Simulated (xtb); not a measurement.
**GFN2-xTB run of [CH4NOSi2]− (SMILES N#C[Si-](O)[SiH3])**

Wanted: a geometry optimisation of [CH4NOSi2]−. 

Program for the calculation: xtb 6.7.1 later snapshot.

6 further runs of the same task are left out: 6 set aside as unsound or not needed.

## 1. The system as given

[CH4NOSi2]−: 9 atoms, total charge -1, spin state singlet. SMILES: `N#C[Si-](O)[SiH3]`. The coordinates come from a GFN2-xTB relaxation. This is one conformer, not always the lowest. The run starts from this shape.

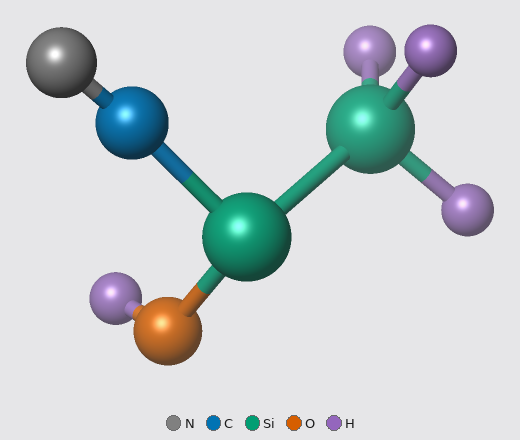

Viewed from a chosen angle; nitrogen grey, carbon blue, silicon teal, oxygen orange, hydrogen purple.

## 2. A structure relaxation at GFN2-xTB

struc.xyz

```xyz
9

N      2.26422000    -2.03986000    -0.26637000
C      1.62087000    -1.09397000    -0.07354000
Si     0.85648000     0.51369000     0.54515000
O      1.31751000     1.58562000    -0.69877000
Si    -1.33214000    -0.00108000     0.38022000
H      1.25643000     1.28136000    -1.60268000
H     -2.32638000    -0.50751000    -0.62142000
H     -1.57522000    -0.94976000     1.50197000
H     -2.08178000     1.21151000     0.83544000
```

On the command line:

```
$ xtb struc.xyz -c -1 -o vtight > xtb.out
```

Standard output:

```text
* xtb version 6.7.1
[...]
          :  # basis functions                  36          :
[...]
          :  # electrons                        28          :
[...]
          :  Hamiltonian                  GFN2-xTB          :
[...]
          :  net charge                         -1          :
          :  unpaired electrons                  0          :
[...]
   *** convergence criteria satisfied after 14 iterations ***
[...]
   *** GEOMETRY OPTIMIZATION CONVERGED AFTER 7 ITERATIONS ***
[...]
   *** convergence criteria satisfied after 3 iterations ***
[...]
         ::                     SUMMARY                     ::
         :::::::::::::::::::::::::::::::::::::::::::::::::::::
         :: total energy             -14.780693458549 Eh    ::
         :: gradient norm              0.000177611518 Eh/a0 ::
         :: HOMO-LUMO gap              2.488316950807 eV    ::
         ::.................................................::
         :: SCC energy               -14.942432292719 Eh    ::
         :: -> isotropic ES            0.149371629246 Eh    ::
         :: -> anisotropic ES         -0.002676978671 Eh    ::
         :: -> anisotropic XC          0.005937033468 Eh    ::
         :: -> dispersion             -0.008463184460 Eh    ::
         :: repulsion energy           0.161738834170 Eh    ::
         :: add. restraining           0.000000000000 Eh    ::
         :: total charge              -1.000000000000 e     ::
         :::::::::::::::::::::::::::::::::::::::::::::::::::::
[...]
        14        2.0000           -0.1292073              -3.5159 (HOMO)
        15                         -0.0377634              -1.0276 (LUMO)
[...]
     #   Z          covCN         q      C6AA      α(0)
     1   7          0.911    -0.384    29.916     7.910
     2   6          1.788    -0.051    32.587     9.227
     3  14          2.603     0.227   187.847    30.086
     4   8          1.572    -0.595    25.099     6.760
     5  14          3.682     0.302   102.296    19.377
     6   1          0.807     0.226     0.995     1.566
     7   1          0.906    -0.181     9.496     4.821
     8   1          0.910    -0.274    18.510     6.730
     9   1          0.907    -0.270    17.961     6.630
[...]
molecular dipole:
                 x           y           z       tot (Debye)
 q only:       -0.455       0.609      -0.231
   full:       -1.256       0.719      -0.784       4.184
molecular quadrupole (traceless):
[...]
          | TOTAL ENERGY              -14.780693458549 Eh   |
          | GRADIENT NORM               0.000177611518 Eh/α |
          | HOMO-LUMO GAP               2.488316950807 eV   |
           -------------------------------------------------
[...]
```

Standard error:

```text
normal termination of xtb
```

It took 0.05 s on 1 thread of Arm Neoverse V2, shared host.

The path in brief:

| step | energy from the first frame kept (eV) |
| --- | --- |
| 0 | 0.0000 |
| 1 | 0.0000 |
| 2 | 0.0000 |
| 3 | 0.0000 |
| 4 | -0.0001 |
| 5 | -0.0001 |
| 6 | -0.0001 |

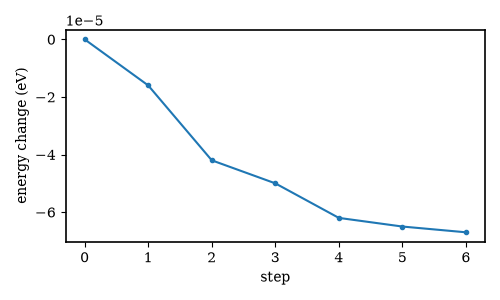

Energy along the run.

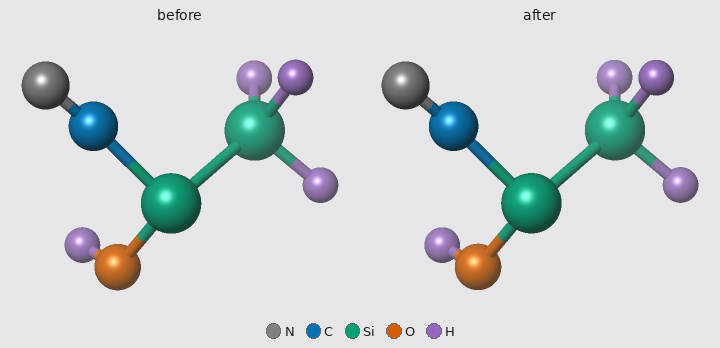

Before and after, at one scale.

After the run. Bond lengths: N1–C2 1.160 Å, C2–Si3 1.885 Å, Si3–O4 1.705 Å, Si3–Si5 2.254 Å, O4–H6 0.955 Å, Si5–H7 1.499 Å, Si5–H8 1.489 Å, Si5–H9 1.497 Å. Some angles: N1–C2–Si3 167.4°, C2–Si3–O4 100.7°, C2–Si3–Si5 100.1°, O4–Si3–Si5 110.7°, Si3–O4–H6 118.3°, Si3–Si5–H7 140.4°, Si3–Si5–H8 104.4°, Si3–Si5–H9 106.2°, H7–Si5–H8 100.4°, H7–Si5–H9 98.3°.

## 3. Results

Level: GFN2-xTB.

| quantity | value |
| --- | --- |
| total energy at the end | -14.78069 Eh |
| HOMO energy | -3.52 eV |
| LUMO energy | -1.03 eV |
| HOMO–LUMO gap | 2.49 eV |
| dispersion energy | -22.22 kJ/mol |
| mean polarisability (D4 model) | 93.1 bohr³ |

At the final geometry: Bond lengths: N1–C2 1.160 Å, C2–Si3 1.885 Å, Si3–O4 1.705 Å, Si3–Si5 2.254 Å, O4–H6 0.955 Å, Si5–H7 1.499 Å, Si5–H8 1.489 Å, Si5–H9 1.497 Å. Some angles: N1–C2–Si3 167.4°, C2–Si3–O4 100.7°, C2–Si3–Si5 100.1°, O4–Si3–Si5 110.7°, Si3–O4–H6 118.3°, Si3–Si5–H7 140.4°, Si3–Si5–H8 104.4°, Si3–Si5–H9 106.2°, H7–Si5–H8 100.4°, H7–Si5–H9 98.3°. The optimisation took 7 steps and changed the energy by -0.000 eV. Mulliken charges run from -0.60 on O4 to +0.30 on Si5.
